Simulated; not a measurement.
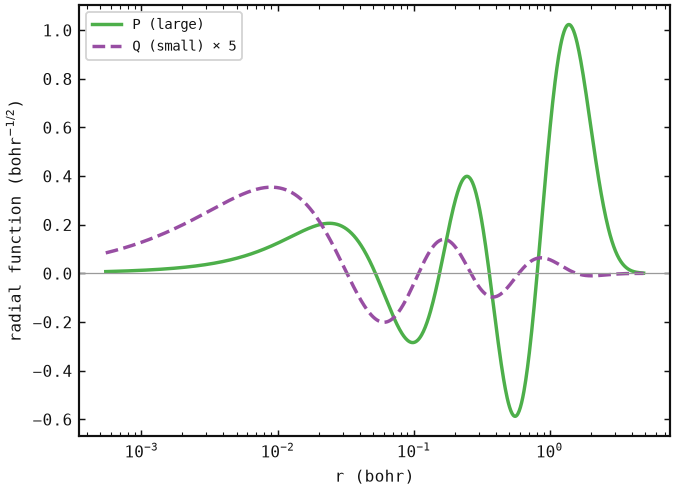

U⁹⁺ (Z = 92, 83 electrons); electrons: [Xe] 4f14 5d10 6s2 6p3 (6p1/2: 2, 6p3/2: 1). Theory: Dirac Kohn-Sham, PBE, spin-unpolarised, spherical densities, finite nucleus (computed with the in-house radial solver).

The plot shows the large and small radial components of one occupied spinor.

**Which spinor (n, l, j) is it?**

It is 6p1/2. The spinor has κ = 1: the large component has l = 1 and 4 radial nodes (r = 0.0523, 0.155, 0.359 and 0.807 bohr), the small one has l = 0. The small component carries 0.032 % of the norm; ⟨r⟩ = 1.45 bohr and the eigenvalue is −136.8 eV. The nodes of P give n − l − 1 and its extent picks the shell; Q has as many nodes as P for κ < 0 and one more for κ > 0.

The run behind this took 0.2 s of wall time on one thread (processor not recorded).
